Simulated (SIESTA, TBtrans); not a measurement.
# Green-function transport: 5 atomic layers of CdS(001), S-terminated, between Ag(100) leads (relaxed at zero bias, lead layers held), part 3 of 3

Aim: how much does the transmission of 5 atomic layers of CdS(001), S-terminated, between Ag(100) leads (relaxed at zero bias, lead layers held) hang on the level of theory, and what does each level cost? The current runs along the third cell vector; the first and last atoms are layers of the leads.

SIESTA 5.4.2 and TBtrans 5.4.2; PBE, numerical atomic orbitals (DZP), PseudoDojo norm-conserving files converted to PSML; other levels are named step by step (the session's first sound run).

So far. Step 3 (The electrode): SIESTA lists orbital radii in bohr. The longest on the lead's atoms, 6.90 bohr, is 3.65 Å, so two such orbitals overlap up to 7.30 Å; the nearest atoms of layers two apart are 10.58 Å apart. The projectors of the pseudopotentials let the Hamiltonian reach a little farther than the overlap. Step 4 (The junction at zero bias, case PBE, DZP, periodic): This run is periodic; the leads' self-energies come in only at the next step.

## 5. Transmission at zero bias, case PBE, DZP, periodic

This step: PBE, numerical atomic orbitals (DZP), PseudoDojo norm-conserving files converted to PSML; Hamiltonian of the periodic cell between leads' self-energies (TBtrans 5.4.2).

With the Hamiltonian fixed, the transmission follows on an energy grid along the real axis; no further self-consistency is needed.

Input file TBT.fdf:

```
TS.Voltage 0 eV
TBT.HS DEV.TSHS
%block TBT.k
  12 0 0 0.0
  0 12 0 0.0
  0 0 1 0.0
%endblock TBT.k
%block TBT.Contour.line
  from -1.02 eV to 1.02 eV
  delta 0.04 eV
  method mid-rule
%endblock TBT.Contour.line
TBT.T.Bulk true
TBT.DOS.Gf true
TBT.T.Eig 0
TBT.Elecs.Eta 0.0001 eV
%include DEV.fdf
```

The run is started by

```sh
OMP_NUM_THREADS=1 mpirun -n 4 tbtrans TBT.fdf > periodic.tbt0.out
```

Log:

```text
[set-up: chosen lines alone; mixer, timer, moment and ruler lines and repeats of a warning are left out throughout]
                           *  WELCOME TO TBtrans  *
reinit: Reading from file TBT.fdf
reinit: System Label: DEV
tbt: Number of transport k-points = 74
tbt: Electronic temperature (reference)             =  300.0000 K
tbt: No applied bias
tbt:           >> Electrodes <<
tbt: >> Left
tbt:   Chemical shift                               =    0.000000 eV
tbt:   Electronic temperature                       =  300.000000 K
tbt:   Electrode self-energy imaginary Eta          =  0.1000E-03 eV
tbt: >> Right
tbt:   Chemical shift                               =    0.000000 eV
tbt:   Electronic temperature                       =  300.000000 K
tbt:   Electrode self-energy imaginary Eta          =  0.1000E-03 eV
ts:              >> TBtrans contour <<
 Left principal cell is perfect!
 Right principal cell is perfect!
Region (15): [A]-device
  [ 9 -- 23 ]
  [ 1 -- 8 ]
  [ 9 -- 14 ]
  [ 24 -- 31 ]
  [ 17 -- 23 ]
Region (3): [TRI] device region
tbt: [memory] sum of electrode and sparse: 10.965 MB
tbt: Estimated file size of DEV.TBT.nc: 8.273 MB
[...]
Currents (ensure entire Fermi function window):
Left -> Right, V [V] / I [A]:  0.00000     V /  0.00000     A
Left -> Right, V [V] / P [W]:  0.00000     V /  0.00000     W
```

The job ended after 4.2 min (4 MPI ranks of Intel Xeon Platinum 8488C (Sapphire Rapids), shared host; peak memory 0.25 GiB).

This step gave:

```yaml
transmission_at_the_fermi_level: 0.03624
open_channels_of_the_lead: 1.840
conductance: 0.03629 G₀
conductance_per_area: 1.63e13 S/m²
```

One spin. Table of transmission by energy, zero at the Fermi level:

| energy (eV) | transmission |
| --- | --- |
| -1.000 | 0.0879 |
| -0.920 | 0.0702 |
| -0.800 | 0.0533 |
| -0.720 | 0.0486 |
| -0.600 | 0.0435 |
| -0.520 | 0.0412 |
| -0.400 | 0.0386 |
| -0.320 | 0.0375 |
| -0.200 | 0.0365 |
| -0.120 | 0.0362 |
| 0.000 | 0.0362 |
| 0.120 | 0.0369 |
| 0.200 | 0.0388 |
| 0.320 | 0.0422 |
| 0.400 | 0.0460 |
| 0.480 | 0.0495 |
| 0.600 | 0.0557 |
| 0.720 | 0.0636 |
| 0.800 | 0.0703 |
| 0.880 | 0.0786 |
| 1.000 | 0.0939 |

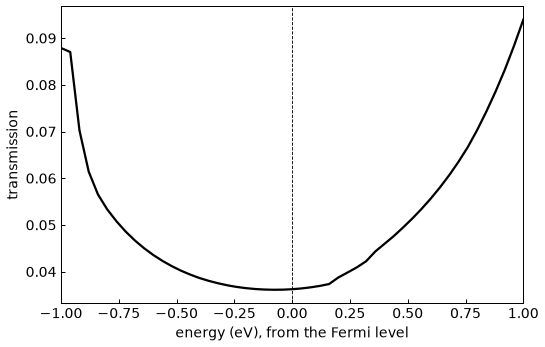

Transmission against energy.

At the mean Fermi level; k in fractions of b1, b2. Transmission by k, the first 40 of 74 rows:

| k1 | k2 | weight | t |
| --- | --- | --- | --- |
| -0.4167 | 0 | 0.01389 | 0.09357 |
| -0.3333 | 0 | 0.01389 | 0.09353 |
| -0.25 | 0 | 0.01389 | 0.1069 |
| -0.1667 | 0 | 0.01389 | 0.03318 |
| -0.08333 | 0 | 0.01389 | 0.2113 |
| 0 | 0 | 0.006944 | 0.3712 |
| 0.5 | 0 | 0.006944 | 0.09362 |
| -0.4167 | 0.08333 | 0.01389 | 0.057 |
| -0.3333 | 0.08333 | 0.01389 | 0.0543 |
| -0.25 | 0.08333 | 0.01389 | 0.05532 |
| -0.1667 | 0.08333 | 0.01389 | 0.01201 |
| -0.08333 | 0.08333 | 0.01389 | 0.1083 |
| 0 | 0.08333 | 0.01389 | 0.2116 |
| 0.08333 | 0.08333 | 0.01389 | 0.1083 |
| 0.1667 | 0.08333 | 0.01389 | 0.01201 |
| 0.25 | 0.08333 | 0.01389 | 0.05532 |
| 0.3333 | 0.08333 | 0.01389 | 0.0543 |
| 0.4167 | 0.08333 | 0.01389 | 0.057 |
| 0.5 | 0.08333 | 0.01389 | 0.0587 |
| -0.4167 | 0.1667 | 0.01389 | 0.01265 |
| -0.3333 | 0.1667 | 0.01389 | 0.01141 |
| -0.25 | 0.1667 | 0.01389 | 0.007837 |
| -0.1667 | 0.1667 | 0.01389 | 2.29e-4 |
| -0.08333 | 0.1667 | 0.01389 | 0.01209 |
| 0 | 0.1667 | 0.01389 | 0.0335 |
| 0.08333 | 0.1667 | 0.01389 | 0.01209 |
| 0.1667 | 0.1667 | 0.01389 | 2.29e-4 |
| 0.25 | 0.1667 | 0.01389 | 0.007837 |
| 0.3333 | 0.1667 | 0.01389 | 0.01141 |
| 0.4167 | 0.1667 | 0.01389 | 0.01265 |
| 0.5 | 0.1667 | 0.01389 | 0.0142 |
| -0.4167 | 0.25 | 0.01389 | 1.47e-4 |
| -0.3333 | 0.25 | 0.01389 | 8.22e-4 |
| -0.25 | 0.25 | 0.01389 | 1.08e-6 |
| -0.1667 | 0.25 | 0.01389 | 0.007746 |
| -0.08333 | 0.25 | 0.01389 | 0.05364 |
| 0 | 0.25 | 0.01389 | 0.1034 |
| 0.08333 | 0.25 | 0.01389 | 0.05364 |
| 0.1667 | 0.25 | 0.01389 | 0.007746 |
| 0.25 | 0.25 | 0.01389 | 1.08e-6 |

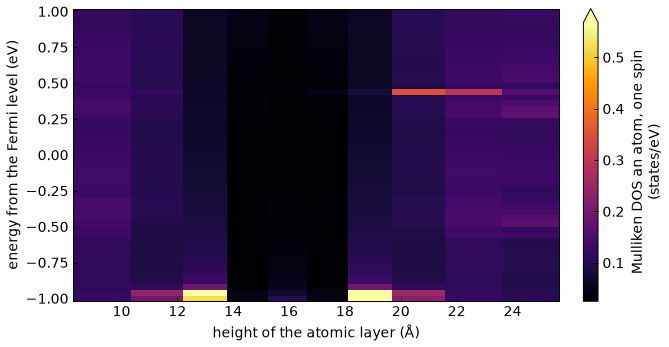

Mulliken DOS an atom, one spin over height of the atomic layer and energy from the Fermi level.

One spin. Open channels of the lead against energy, zero at the Fermi level:

| energy (eV) | open channels of the lead |
| --- | --- |
| -1.000 | 1.53 |
| -0.880 | 1.56 |
| -0.760 | 1.67 |
| -0.640 | 1.67 |
| -0.520 | 1.70 |
| -0.400 | 1.76 |
| -0.280 | 1.78 |
| -0.160 | 1.84 |
| -0.040 | 1.84 |
| 0.000 | 1.84 |
| 0.040 | 1.84 |
| 0.160 | 1.78 |
| 0.280 | 1.92 |
| 0.400 | 1.98 |
| 0.520 | 1.92 |
| 0.640 | 1.92 |
| 0.760 | 1.92 |
| 0.880 | 1.98 |
| 1.000 | 1.92 |

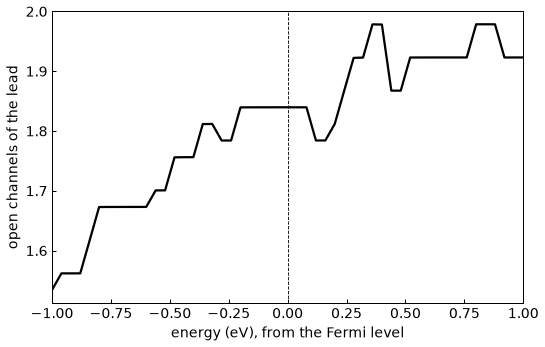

Open channels of the lead, plotted against energy.

One spin; device region. Density of states, device against energy, zero at the Fermi level; read off at these points:

| energy (eV) | density of states, device (states/eV) |
| --- | --- |
| -1.000 | 2.87 |
| -0.960 | 3.32 |
| -0.840 | 1.34 |
| -0.680 | 1.29 |
| -0.520 | 1.37 |
| -0.440 | 1.54 |
| -0.400 | 1.50 |
| -0.240 | 1.35 |
| -0.080 | 1.40 |
| 0.000 | 1.37 |
| 0.080 | 1.34 |
| 0.240 | 1.34 |
| 0.400 | 1.39 |
| 0.440 | 2.36 |
| 0.520 | 1.44 |
| 0.680 | 1.39 |
| 0.840 | 1.36 |
| 1.000 | 1.38 |

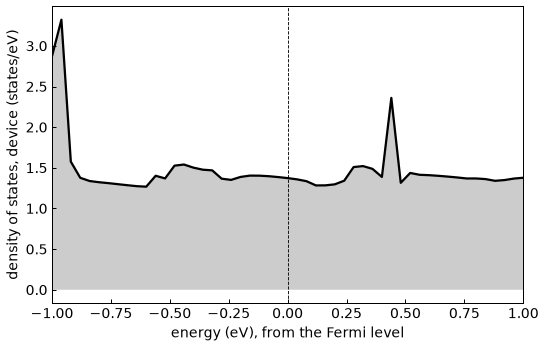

Density of states, device, plotted against energy.

The conductance is 0.0363 G0. By hand: With G0 = 2e²/h = 77.48 µS, G = 0.0363 × 77.48 µS = 2.81 µS, a resistance of 356 kΩ a cell. Per area that is a resistance of 0.0612 Ω µm². The largest transmission lies at normal incidence, 0.37.

## 6. The junction at zero bias, case basis SZP

This step: PBE, numerical atomic orbitals (SZP), PseudoDojo norm-conserving files converted to PSML; periodic run of the junction (SIESTA 5.4.2).

Changed here: basis SZP. A smaller basis is cheaper as a rule and a larger one more complete; the conductance shows what that is worth. The electrode was run again at this level first.

Input file DEV.fdf:

```
SystemLabel DEV
NumberOfAtoms 31
NumberOfSpecies 3
%block ChemicalSpeciesLabel
  1 47 Ag
  2 16 S
  3 48 Cd
%endblock ChemicalSpeciesLabel
LatticeConstant 1.0 Ang
%block LatticeVectors
  4.150000 0.000000 0.000000
  0.000000 4.150000 0.000000
  0.000000 0.000000 33.970360
%endblock LatticeVectors
AtomicCoordinatesFormat Ang
%block AtomicCoordinatesAndAtomicSpecies
  0.000000 0.000000 1.037500 1
  2.075000 2.075000 1.037500 1
  2.075000 0.000000 3.112500 1
  0.000000 2.075000 3.112500 1
  0.000000 0.000000 5.187500 1
  2.075000 2.075000 5.187500 1
  2.075000 0.000000 7.262500 1
  0.000000 2.075000 7.262500 1
  -0.000000 -0.000000 9.286349 1
  2.075000 2.075000 9.300176 1
  2.075000 0.000000 11.270315 1
  0.000000 2.075000 11.441017 1
  -0.000000 0.000000 13.052610 2
  2.075000 0.000000 14.529160 3
  2.075000 2.075000 15.948256 2
  0.000000 2.075000 17.363878 3
  0.000000 0.000000 18.842721 2
  2.075000 -0.000000 20.453989 1
  0.000000 2.075000 20.622319 1
  0.000000 0.000000 22.611972 1
  2.075000 2.075000 22.598406 1
  2.075000 0.000000 24.646539 1
  0.000000 2.075000 24.647233 1
  0.000000 0.000000 26.707860 1
  2.075000 2.075000 26.707860 1
  2.075000 0.000000 28.782860 1
  0.000000 2.075000 28.782860 1
  0.000000 0.000000 30.857860 1
  2.075000 2.075000 30.857860 1
  2.075000 0.000000 32.932860 1
  0.000000 2.075000 32.932860 1
%endblock AtomicCoordinatesAndAtomicSpecies
XC.Functional GGA
XC.Authors PBE
PAO.BasisSize SZP
PAO.EnergyShift 0.01 Ry
PAO.SplitNorm 0.15
Mesh.Cutoff 300 Ry
ElectronicTemperature 300 K
Spin non-polarized
MaxSCFIterations 200
SCF.MustConverge true
SCF.DM.Tolerance 0.0001
SCF.H.Tolerance 0.001 eV
SCF.Mixer.Method Pulay
SCF.Mixer.Weight 0.05
SCF.Mixer.History 10
WriteMullikenPop 1
%block kgrid.MonkhorstPack
  6 0 0 0.0
  0 6 0 0.0
  0 0 2 0.0
%endblock kgrid.MonkhorstPack
%block TS.Elecs
  Left
  Right
%endblock TS.Elecs
%block TS.Elec.Left
  HS ELEC.TSHS
  DM-init bulk
  chemical-potential Left
  semi-inf-direction -A3
  electrode-position 1
  bulk true
  Eta 0.0001 eV
  Out-of-core true
  tbt.Out-of-core false
%endblock TS.Elec.Left
%block TS.Elec.Right
  HS ELEC.TSHS
  DM-init bulk
  chemical-potential Right
  semi-inf-direction +A3
  electrode-position end -1
  bulk true
  Eta 0.0001 eV
  Out-of-core true
  tbt.Out-of-core false
%endblock TS.Elec.Right
%block TS.ChemPots
  Left
  Right
%endblock TS.ChemPots
%block TS.ChemPot.Left
  mu V/2
  contour.eq
    begin
      C-Left
      T-Left
    end
%endblock TS.ChemPot.Left
%block TS.Contour.C-Left
  part circle
  from -130.0 eV + V/2 to -10 kT + V/2
  points 40
  method g-legendre
%endblock TS.Contour.C-Left
%block TS.Contour.T-Left
  part tail
  from prev to inf
  points 10
  method g-fermi
%endblock TS.Contour.T-Left
%block TS.ChemPot.Right
  mu -V/2
  contour.eq
    begin
      C-Right
      T-Right
    end
%endblock TS.ChemPot.Right
%block TS.Contour.C-Right
  part circle
  from -130.0 eV - V/2 to -10 kT - V/2
  points 40
  method g-legendre
%endblock TS.Contour.C-Right
%block TS.Contour.T-Right
  part tail
  from prev to inf
  points 10
  method g-fermi
%endblock TS.Contour.T-Right
TS.Elecs.Neglect.Principal true
TS.Contours.Eq.Pole 2.5 eV
%block TS.Contours.nEq
  neq
%endblock TS.Contours.nEq
%block TS.Contour.nEq.neq
  part line
  from -|V|/2 - 5 kT to |V|/2 + 5 kT
  delta 0.02 eV
  method mid-rule
%endblock TS.Contour.nEq.neq
Diag.ParallelOverK true
SaveElectrostaticPotential true
DM.UseSaveDM true
SolutionMethod diagon
TS.HS.Save true
```

The run is started by

```sh
OMP_NUM_THREADS=1 mpirun -n 4 siesta DEV.fdf > szp.scf0.out
```

Log:

```text
[...]
initatomlists: Number of atoms, orbitals, and projectors:     31   391   558
siesta: k-grid: Number of k-points = 46
Attempting to read DM from file... Failed...
InitMesh: MESH = 48 x 48 x 360 = 829440
[...]
iscf     Eharris(eV)        E_KS(eV)     FreeEng(eV)     dDmax    Ef(eV) dHmax(eV)
[...]
scf:   23  -120079.180095  -120079.180092  -120079.194290  0.000067 -2.341986  0.003415
   scf:   24  -120079.180094  -120079.180093  -120079.194290  0.000044 -2.342033  0.001606
   scf:   25  -120079.180095  -120079.180094  -120079.194291  0.000019 -2.342109  0.001369
   scf:   26  -120079.180097  -120079.180096  -120079.194291  0.000048 -2.342303  0.000348
[...]
SCF Convergence by DM+H criterion
max |DM_out - DM_in|         :     0.0000476726
max |H_out - H_in|      (eV) :     0.0003475324
SCF cycle converged after 26 iterations
siesta:         Total = -120079.180096
siesta:         Fermi =      -2.342303
Job completed
```

The job ended after 80 s (4 MPI ranks; peak memory 1.1 GiB).

Numbers from this step:

| Property | Result |
| --- | --- |
| free energy | -120079.1943 eV |
| Fermi energy | -2.342 eV |
| orbitals | 391 |
| lead step | -0.02299 eV |

Counted from each run's Fermi level, the end layer's on-site energies lie 0.023 eV from those of the bulk electrode, a small step on average. The largest force on an atom between the electrode layers is 0.31 eV/Å.

## 7. T(E) at 0 V, case basis SZP

This step: PBE, numerical atomic orbitals (SZP), PseudoDojo norm-conserving files converted to PSML; Hamiltonian of the periodic cell between leads' self-energies (TBtrans 5.4.2).

TBT.fdf is that of step 5.

The run is started by

```sh
OMP_NUM_THREADS=1 mpirun -n 4 tbtrans TBT.fdf > szp.tbt0.out
```

Log:

```text
[set-up: chosen lines alone; mixer, timer, moment and ruler lines and repeats of a warning are left out throughout]
                           *  WELCOME TO TBtrans  *
reinit: Reading from file TBT.fdf
reinit: System Label: DEV
tbt: Number of transport k-points = 74
tbt: Electronic temperature (reference)             =  300.0000 K
tbt: No applied bias
tbt:           >> Electrodes <<
tbt: >> Left
tbt:   Chemical shift                               =    0.000000 eV
tbt:   Electronic temperature                       =  300.000000 K
[...]
tbt:   Electronic temperature                       =  300.000000 K
tbt:   Electrode self-energy imaginary Eta          =  0.1000E-03 eV
ts:              >> TBtrans contour <<
 Left principal cell is perfect!
 Right principal cell is perfect!
Region (15): [A]-device
  [ 9 -- 23 ]
  [ 1 -- 8 ]
  [ 9 -- 14 ]
  [ 24 -- 31 ]
  [ 17 -- 23 ]
Region (3): [TRI] device region
tbt: [memory] sum of electrode and sparse: 6.672 MB
tbt: Estimated file size of DEV.TBT.nc: 5.680 MB
[...]
Currents (ensure entire Fermi function window):
Left -> Right, V [V] / I [A]:  0.00000     V /  0.00000     A
Left -> Right, V [V] / P [W]:  0.00000     V /  0.00000     W
```

Wall time 90 s (4 MPI ranks); peak memory 0.22 GiB.

Numbers from this step:

- transmission at the Fermi level: 0.03010
- conductance: 0.03014 G₀
- conductance per area: 1.36e13 S/m²

One spin. The transmission by energy, zero at the Fermi level:

| energy (eV) | transmission |
| --- | --- |
| -1.000 | 0.0656 |
| -0.960 | 0.0702 |
| -0.880 | 0.0528 |
| -0.760 | 0.0444 |
| -0.640 | 0.0394 |
| -0.520 | 0.0359 |
| -0.400 | 0.0335 |
| -0.280 | 0.0318 |
| -0.160 | 0.0307 |
| -0.040 | 0.0302 |
| 0.000 | 0.0301 |
| 0.040 | 0.0301 |
| 0.160 | 0.0303 |
| 0.280 | 0.0323 |
| 0.400 | 0.0354 |
| 0.520 | 0.0385 |
| 0.640 | 0.0424 |
| 0.760 | 0.0472 |
| 0.880 | 0.0538 |
| 1.000 | 0.0622 |

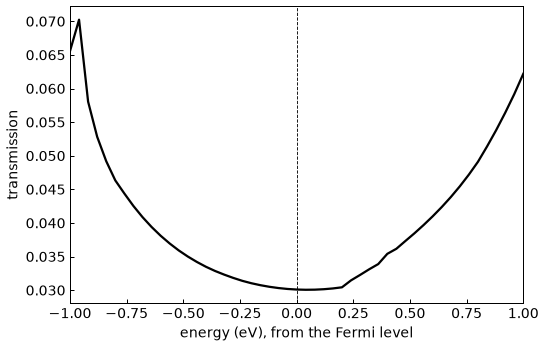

Transmission against energy.

The conductance is 0.0301 G0, 17 % under that of the case PBE, DZP, periodic. Per area that is a resistance of 0.0738 Ω µm².

## 8. The ladder of levels

This step: transmission of one junction over levels of basis, functional and code, with cost (SIESTA post-processed).

The levels are set side by side. They share one geometry, unless a row names other leads, so they differ by the settings that each row names.

Times from shared hosts. Ladder, by row:

| level | program | T at E_F, sum over listed spins | conductance (G0) | r.m.s. of T(E) from the first row | core-minutes, all zero-bias steps |
| --- | --- | --- | --- | --- | --- |
| PBE, DZP, periodic | TBtrans | 0.03624 | 0.03629 | 0 | 29.52 |
| basis SZP | TBtrans | 0.0301 | 0.03014 | 0.01304 | 12.13 |

1e-10 stands for smaller values and for energies where a level's lead has no channel. The transmission by energy, zero at the Fermi level:

| energy (eV) | PBE, DZP, periodic | basis SZP |
| --- | --- | --- |
| -1.000 | 0.0879 | 0.0656 |
| -0.880 | 0.0614 | 0.0528 |
| -0.760 | 0.0508 | 0.0444 |
| -0.640 | 0.0450 | 0.0394 |
| -0.520 | 0.0412 | 0.0359 |
| -0.400 | 0.0386 | 0.0335 |
| -0.280 | 0.0371 | 0.0318 |
| -0.160 | 0.0363 | 0.0307 |
| -0.040 | 0.0361 | 0.0302 |
| 0.000 | 0.0362 | 0.0301 |
| 0.040 | 0.0364 | 0.0301 |
| 0.160 | 0.0373 | 0.0303 |
| 0.280 | 0.0409 | 0.0323 |
| 0.400 | 0.0460 | 0.0354 |
| 0.520 | 0.0514 | 0.0385 |
| 0.640 | 0.0581 | 0.0424 |
| 0.760 | 0.0667 | 0.0472 |
| 0.880 | 0.0786 | 0.0538 |
| 1.000 | 0.0939 | 0.0622 |

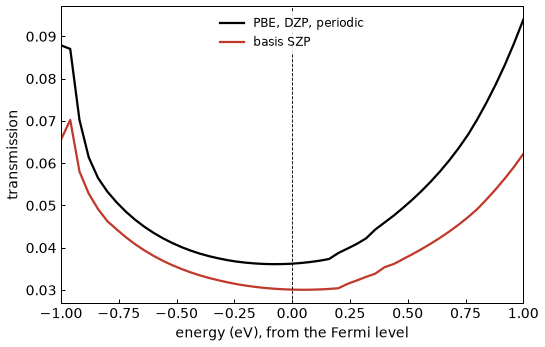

Transmission, plotted against energy.

## 9. Outcome

- conductance, PBE, DZP, periodic: 0.0363 G₀
- conductance, basis SZP: 0.0301 G₀
- largest force component left on a free atom in the relaxation shown, at its settings: 0.0725 eV/Å

What this shows: The conductance is 0.0363 G0 by PBE, DZP, periodic and spans 0.0301 (basis SZP) to 0.0363 G0 (PBE, DZP, periodic) over the 2 levels of the ladder counted here; side tests aren't counted. So the choice matters moderately. In the case PBE, DZP, periodic the junction passes 2.0 % of what the lead's channels allow. Among rungs that give a conductance the cost spans 12 to 30 core-minutes on shared hosts, where costs within about 30 % count as alike and the number of cycles enters too; no other level comes within 10 % of the conductance by PBE, DZP, periodic. The transverse mesh and the energy step were not refined, so the conductance is not shown to be converged. The barrier is strained to the lead's lattice, with one termination and registry; semilocal functionals give it too small a gap. Of the session's 8 records, 1 is not shown: repeated electrode runs and relaxations, cycles of the same form as earlier ones, some side tests of settings, or summaries that rest on unsound runs.

[Logs are printed without paths, hosts, clocks, repeated set-up lines and the standing remarks that a program may print on its own settings, such as how far it seeks lower states.]

[Hosts, paths, dates, database ids (printed as entryN), source tags and the programs' standing remarks are cut or masked in the printed files.]

[The hand estimate by Mott's formula is printed only where it lies within 25 % of the full integral.]
